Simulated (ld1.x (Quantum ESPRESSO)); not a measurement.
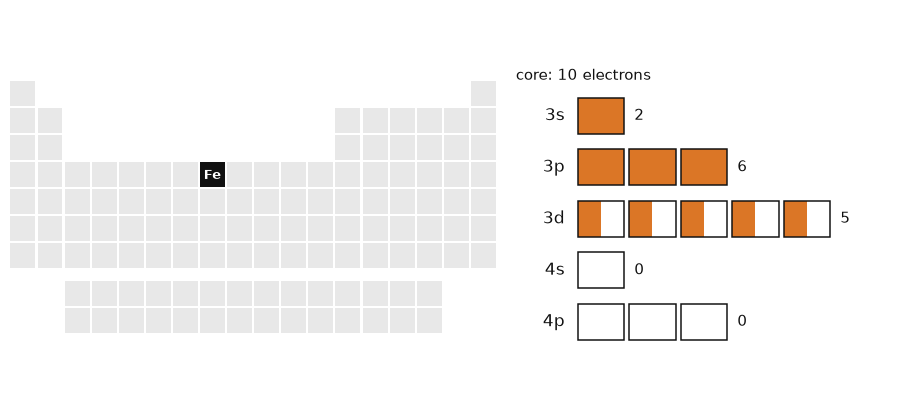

Left, the place of iron in the periodic table; right, the valence shells of the reference configuration: a box for each of the 2l + 1 orbitals, shaded by the share of the shell that is filled, with the electron count at the right.

# Fe: pseudopotential generation (part 1 of 2)

Iron (Fe, Z = 26), core [Ne], reference valence 3s2 3p6 3d5 4s0 4p0 (an ion of charge +3), valence charge 16. Computed at this level: PAW potential, PBE, scalar-relativistic, made with ld1.x (Quantum ESPRESSO) 7.5.

### Results in brief

- outcome: generated, but the overlap operator is not positive, so unusable
- largest excitation error: -22 meV (all-electron minus pseudo) for 3s1 3p6 3d6 4s2 4p0, out of 7 test configurations
- lowest eigenvalue of the overlap operator S in a Bessel basis (separate test): -20 (s channel); it is negative, so in a basis up to 400 Ry S is not positive definite
- density cutoff estimated by the generator: 496 Ry
- range over which the phases arctan(r u′/u) at the test radius agree within 0.05 rad (a looser test near the poles than one of phase shifts): s: over the whole range computed; p: up to about -0.6 Ry; d: over the whole range computed
- hardware: 1 CPU thread, shared host
- wall time: 2.8 s

### Remarks

The s channel couldn't be tested for ghost states or cutoffs, since the overlap operator isn't positive definite there.

### Input
```
 &input
   title='Fe', zed=26., rel=1, dft='PBE', iswitch=3,
   config='[Ar] 3d5 4s0 4p0',
   nld=3, rlderiv=1.80, eminld=-12.0, emaxld=5.0, deld=0.04
 /
 &inputp
   pseudotype=3, lpaw=.true., tm=.true., lloc=-1, rcloc=1.40,
   nlcc=.false.,
   which_augfun='PSQ', rmatch_augfun_nc=.true.,
   file_pseudopw='Fe.UPF', file_wfcaegen='ae.wfc', file_wfcncgen='nc.wfc', file_beta='beta', file_chi='chi', file_wfcusgen='us.wfc'
 /
6
3S  1  0   2.00   0.00  1.05  1.15  0.0
4S  2  0   0.00   0.00  1.05  1.15  0.0
3P  2  1   6.00   0.00  1.45  1.65  0.0
4P  3  1   0.00   0.00  1.45  1.65  0.0
3D  3  2   5.00   0.00  0.90  1.25  0.0
3D  3  2   0.00   1.80  0.90  1.25  0.0
 &test
   configts(1)='3s2 3p6 3d5 4s0 4p0'
 /
```

### Input of the test run
```
 &input
   title='Fe', zed=26., rel=1, dft='PBE', iswitch=2,
   config='[Ar] 3d5 4s0 4p0'
 /
 &test
   file_pseudo='Fe.UPF', nconf=8,
   configts(1)='3s2 3p6 3d5 4s0 4p0',
   configts(2)='3s2 3p6 3d6 4s2 4p0',
   configts(3)='3s2 3p6 3d6 4s1 4p0',
   configts(4)='3s2 3p6 3d6 4s0 4p0',
   configts(5)='3s2 3p6 3d6 4s1.5 4p0',
   configts(6)='3s2 3p6 3d7 4s0 4p0',
   configts(7)='3s1 3p6 3d6 4s2 4p0',
   configts(8)='3s2 3p6 3d6.5 4s1.5 4p0'
 /
```

Launched with:
```bash
ld1.x < Fe.in > Fe.out
```

### Output
```
     Program LD1 v.7.5
     --------------------------- All-electron run ----------------------------

     Fe
     scalar relativistic calculation

     atomic number is 26.00
     dft =PBE   lsd =0 sic =0 latt =0  beta=0.20 tr2=1.0E-14
     Exchange-correlation= PBE
                           (   1   4   3   4   0   0   0)
     mesh =1191 r(mesh) = 101.18024 a.u. xmin = -7.00 dx = 0.01250
     1 Ry =  13.60569312 eV, c = 137.03599908

     n l     nl                  e(Ry)          e(Ha)          e(eV)
     1 0     1S 1( 2.00)      -517.2080      -258.6040     -7036.9729
     2 0     2S 1( 2.00)       -63.0568       -31.5284      -857.9313
     2 1     2P 1( 6.00)       -54.1422       -27.0711      -736.6424
     3 0     3S 1( 2.00)        -9.6407        -4.8204      -131.1689
     3 1     3P 1( 6.00)        -7.1265        -3.5633       -96.9612
     3 2     3D 1( 5.00)        -3.1763        -1.5881       -43.2154
     4 0     4S 1( 0.00)        -2.3005        -1.1503       -31.3004
     4 1     4P 1( 0.00)        -1.7738        -0.8869       -24.1339

     final scf error:  1.7E-15 reached in  24 iterations

     Etot =   -2540.554477 Ry,   -1270.277238 Ha,  -34566.004573 eV

     Ekin =    2571.114137 Ry,    1285.557068 Ha,   34981.789929 eV
     Encl =   -6012.235027 Ry,   -3006.117514 Ha,  -81800.624767 eV
     Eh   =    1009.696528 Ry,     504.848264 Ha,   13737.621110 eV
     Exc  =    -109.130114 Ry,     -54.565057 Ha,   -1484.790845 eV

     normalization and overlap integrals

     s(1S/1S) =  1.000000  <r> =   0.0585  <r2> =    0.0046  r(max) =   0.0385
     s(2S/2S) =  1.000000  <r> =   0.2669  <r2> =    0.0841  r(max) =   0.2213
     s(2P/2P) =  1.000000  <r> =   0.2355  <r2> =    0.0682  r(max) =   0.1790
     s(3S/3S) =  1.000000  <r> =   0.8042  <r2> =    0.7452  r(max) =   0.6990
     s(3P/3P) =  1.000000  <r> =   0.8449  <r2> =    0.8384  r(max) =   0.7078
     s(3D/3D) =  1.000000  <r> =   0.9894  <r2> =    1.2328  r(max) =   0.6990
     s(4S/4S) =  1.000000  <r> =   2.2604  <r2> =    5.7561  r(max) =   2.0226
     s(4P/4P) =  1.000000  <r> =   2.5839  <r2> =    7.5474  r(max) =   2.2920

     ------------------------ End of All-electron run ------------------------

     --------------------- Generating PAW atomic setup --------------------

      Generating local potential from pseudized AE potential:
      Matching radius rcloc =   1.4000

      Local pseudo, rcloc= 1.408 Estimated cut-off energy=    11.69 Ry

      Computing core charge for PAW:

       r > 0.39 : true rho core
       r < 0.39 : rho core = a sin(br)/r    a=  47.09  b=   6.70

      Integrated core pseudo-charge :   3.73
      Wfc-us  3S rcutus= 1.152  Estimated cut-off energy=    39.36 Ry
      Wfc-us  4S rcutus= 1.152  Estimated cut-off energy=    76.74 Ry
      Wfc-us  3P rcutus= 1.635  Estimated cut-off energy=    32.45 Ry
      Wfc-us  4P rcutus= 1.635  Estimated cut-off energy=    62.06 Ry
      Wfc-us  3D rcutus= 1.242  Estimated cut-off energy=    74.90 Ry
      Wfc-us  3D rcutus= 1.242  Estimated cut-off energy=   134.78 Ry

     Required augmentation: PSQ   radius:    1.650000

     Q pseudized with Bessel functions
     Expected ecutrho=     495.8204 due to l1=  2   l2=  2

     Estimated PAW energy = -324.257578 Ryd

     The PAW screened D coefficients
     4.99406     2.21704     0.00000     0.00000     0.00000     0.00000
     2.21704     0.83979     0.00000     0.00000     0.00000     0.00000
     0.00000     0.00000    -4.76287     0.72452     0.00000     0.00000
     0.00000     0.00000     0.72452    -0.72201     0.00000     0.00000
     0.00000     0.00000     0.00000     0.00000    -3.40967    -2.67670
     0.00000     0.00000     0.00000     0.00000    -2.67670    -6.20966

     The PAW descreened D coefficients (US)
    -2.45063    -1.28035     0.00000     0.00000     0.00000     0.00000
    -1.28035    -0.71858     0.00000     0.00000     0.00000     0.00000
     0.00000     0.00000     3.03036    -1.93349     0.00000     0.00000
     0.00000     0.00000    -1.93349    -9.28606     0.00000     0.00000
     0.00000     0.00000     0.00000     0.00000     1.15655    -0.84088
     0.00000     0.00000     0.00000     0.00000    -0.84088    -7.10770

     ------------------- End of pseudopotential generation -------------------

     --------------------------- All-electron run ----------------------------

     Fe
     scalar relativistic calculation

     atomic number is 26.00
     dft = SLA  PW   PBX  PBC   lsd =0 sic =0 latt =0  beta=0.20 tr2=1.0E-14
     Exchange-correlation=  SLA  PW   PBX  PBC
                           (   1   4   3   4   0   0   0)
     mesh =1191 r(mesh) = 101.18024 a.u. xmin = -7.00 dx = 0.01250
     1 Ry =  13.60569312 eV, c = 137.03599908

     n l     nl                  e(Ry)          e(Ha)          e(eV)
     1 0     1S 1( 2.00)      -517.2080      -258.6040     -7036.9729
     2 0     2S 1( 2.00)       -63.0568       -31.5284      -857.9313
     2 1     2P 1( 6.00)       -54.1422       -27.0711      -736.6424
     3 0     3S 1( 2.00)        -9.6407        -4.8204      -131.1689
     3 1     3P 1( 6.00)        -7.1265        -3.5633       -96.9612
     3 2     3D 1( 5.00)        -3.1763        -1.5881       -43.2154
     4 0     4S 1( 0.00)        -2.3005        -1.1503       -31.3004
     4 1     4P 1( 0.00)        -1.7738        -0.8869       -24.1339

     final scf error:  1.7E-15 reached in  24 iterations

     Etot =   -2540.554477 Ry,   -1270.277238 Ha,  -34566.004573 eV

     Ekin =    2571.114137 Ry,    1285.557068 Ha,   34981.789929 eV
     Encl =   -6012.235027 Ry,   -3006.117514 Ha,  -81800.624767 eV
     Eh   =    1009.696528 Ry,     504.848264 Ha,   13737.621110 eV
     Exc  =    -109.130114 Ry,     -54.565057 Ha,   -1484.790845 eV

     normalization and overlap integrals

     s(1S/1S) =  1.000000  <r> =   0.0585  <r2> =    0.0046  r(max) =   0.0385
     s(2S/2S) =  1.000000  <r> =   0.2669  <r2> =    0.0841  r(max) =   0.2213
     s(2P/2P) =  1.000000  <r> =   0.2355  <r2> =    0.0682  r(max) =   0.1790
     s(3S/3S) =  1.000000  <r> =   0.8042  <r2> =    0.7452  r(max) =   0.6990
     s(3P/3P) =  1.000000  <r> =   0.8449  <r2> =    0.8384  r(max) =   0.7078
     s(3D/3D) =  1.000000  <r> =   0.9894  <r2> =    1.2328  r(max) =   0.6990
     s(4S/4S) =  1.000000  <r> =   2.2604  <r2> =    5.7561  r(max) =   2.0226
     s(4P/4P) =  1.000000  <r> =   2.5839  <r2> =    7.5474  r(max) =   2.2920

     ------------------------ End of All-electron run ------------------------

     Computing logarithmic derivative in   1.79620
     Computing logarithmic derivative in   1.79620
     Computing the partial wave expansion
     R is outside the sphere for l=    0 j= 0.00
     R is outside the sphere for l=    0 j= 0.00
     R is outside the sphere for l=    1 j= 0.00
     R is outside the sphere for l=    1 j= 0.00
     R is outside the sphere for l=    2 j= 0.00
     R is outside the sphere for l=    2 j= 0.00

     ---------------------- Testing the pseudopotential ----------------------

     Fe
     scalar relativistic calculation

     atomic number is 26.00   valence charge is 16.00
     dft = SLA  PW   PBX  PBC   lsd =0 sic =0 latt =0  beta=0.20 tr2=1.0E-14
     mesh =1191 r(mesh) = 101.18024 xmin = -7.00 dx = 0.01250

     n l     nl             e AE (Ry)        e PS (Ry)    De AE-PS (Ry)
     1 0     3S   1( 2.00)       -9.64074       -9.64074        0.00000
     2 1     3P   1( 6.00)       -7.12652       -7.12652        0.00000
     3 2     3D   1( 5.00)       -3.17627       -3.17629        0.00001
     2 0     4S   1( 0.00)       -2.30054       -2.30053       -0.00001
     3 1     4P   1( 0.00)       -1.77381       -1.77380       -0.00000

     eps = 2.9E-16  iter =  4

     Etot =   -2540.554477 Ry,   -1270.277238 Ha,  -34566.004573 eV
     Etotps =  -324.257593 Ry,    -162.128797 Ha,   -4411.749307 eV

     Ekin =     275.882600 Ry,     137.941300 Ha,    3753.573988 eV
     Encl =    -663.360786 Ry,    -331.680393 Ha,   -9025.483287 eV
     Ehrt =     172.350701 Ry,      86.175350 Ha,    2344.950743 eV
     Ecxc =    -109.130107 Ry,     -54.565054 Ha,   -1484.790752 eV

     ---------------------- End of pseudopotential test ----------------------
```

### Output of the test run (extracts)
```
     ---------------------- Testing the pseudopotential ----------------------

     Fe
     scalar relativistic calculation

     atomic number is 26.00   valence charge is 16.00
     dft =SLA  PW   PBX  PBC   lsd =0 sic =0 latt =0  beta=0.20 tr2=1.0E-14
     mesh =1191 r(mesh) = 101.18024 xmin = -7.00 dx = 0.01250

     n l     nl             e AE (Ry)        e PS (Ry)    De AE-PS (Ry)
     1 0     3S   1( 2.00)       -9.64074       -9.64074        0.00000
     2 1     3P   1( 6.00)       -7.12652       -7.12652        0.00000
     3 2     3D   1( 5.00)       -3.17627       -3.17629        0.00001
     2 0     4S   1( 0.00)       -2.30054       -2.30053       -0.00001
     3 1     4P   1( 0.00)       -1.77381       -1.77380       -0.00000

     eps = 2.9E-16  iter =  4

     Etot =   -2540.554477 Ry,   -1270.277238 Ha,  -34566.004573 eV
     Etotps =  -324.257593 Ry,    -162.128797 Ha,   -4411.749307 eV

     Ekin =     275.882600 Ry,     137.941300 Ha,    3753.573988 eV
     Encl =    -663.360786 Ry,    -331.680393 Ha,   -9025.483287 eV
     Ehrt =     172.350701 Ry,      86.175350 Ha,    2344.950743 eV
     Ecxc =    -109.130107 Ry,     -54.565054 Ha,   -1484.790752 eV

     ---------------------- End of pseudopotential test ----------------------

     ---------------------- Testing the pseudopotential ----------------------

     Fe
     scalar relativistic calculation

     atomic number is 26.00   valence charge is 16.00
     dft =SLA  PW   PBX  PBC   lsd =0 sic =0 latt =0  beta=0.20 tr2=1.0E-14
     mesh =1191 r(mesh) = 101.18024 xmin = -7.00 dx = 0.01250

     n l     nl             e AE (Ry)        e PS (Ry)    De AE-PS (Ry)
     1 0     3S   1( 2.00)       -6.91016       -6.91011       -0.00005
     2 1     3P   1( 6.00)       -4.41305       -4.41290       -0.00015
     3 2     3D   1( 6.00)       -0.55159       -0.55174        0.00015
     2 0     4S   1( 2.00)       -0.38894       -0.38884       -0.00010
     3 1     4P   1( 0.00)       -0.09741       -0.09834        0.00093

     eps = 9.7E-15  iter = 13

     Etot =   -2544.902313 Ry,   -1272.451157 Ha,  -34625.159902 eV
     Etotps =  -328.605601 Ry,    -164.302800 Ha,   -4470.906964 eV
     dEtot_ae =      -4.347837 Ry
     dEtot_ps =      -4.348008 Ry,   Delta E=       0.000171 Ry

     Ekin =     280.102619 Ry,     140.051310 Ha,    3810.990277 eV
     Encl =    -708.450027 Ry,    -354.225014 Ha,   -9638.953662 eV
     Ehrt =     210.830659 Ry,     105.415330 Ha,    2868.497251 eV
     Ecxc =    -111.088852 Ry,     -55.544426 Ha,   -1511.440830 eV

     ---------------------- End of pseudopotential test ----------------------

     ---------------------- Testing the pseudopotential ----------------------

     Fe
     scalar relativistic calculation

     atomic number is 26.00   valence charge is 16.00
     dft =SLA  PW   PBX  PBC   lsd =0 sic =0 latt =0  beta=0.20 tr2=1.0E-14
     mesh =1191 r(mesh) = 101.18024 xmin = -7.00 dx = 0.01250

     n l     nl             e AE (Ry)        e PS (Ry)    De AE-PS (Ry)
     1 0     3S   1( 2.00)       -7.53679       -7.53678       -0.00001
     2 1     3P   1( 6.00)       -5.04068       -5.04062       -0.00006
     3 2     3D   1( 6.00)       -1.17273       -1.17289        0.00016
     2 0     4S   1( 1.00)       -0.90612       -0.90604       -0.00008
     3 1     4P   1( 0.00)       -0.53939       -0.54071        0.00132

     eps = 3.3E-15  iter = 16

     Etot =   -2544.260749 Ry,   -1272.130374 Ha,  -34616.430970 eV
     Etotps =  -327.964065 Ry,    -163.982032 Ha,   -4462.178422 eV
     dEtot_ae =      -3.706272 Ry
     dEtot_ps =      -3.706472 Ry,   Delta E=       0.000200 Ry

     Ekin =     279.482859 Ry,     139.741430 Ha,    3802.558014 eV
     Encl =    -697.929100 Ry,    -348.964550 Ha,   -9495.809154 eV
     Ehrt =     201.199971 Ry,     100.599986 Ha,    2737.465065 eV
     Ecxc =    -110.717795 Ry,     -55.358898 Ha,   -1506.392347 eV

     ---------------------- End of pseudopotential test ----------------------
```

(Continued in part 2.)
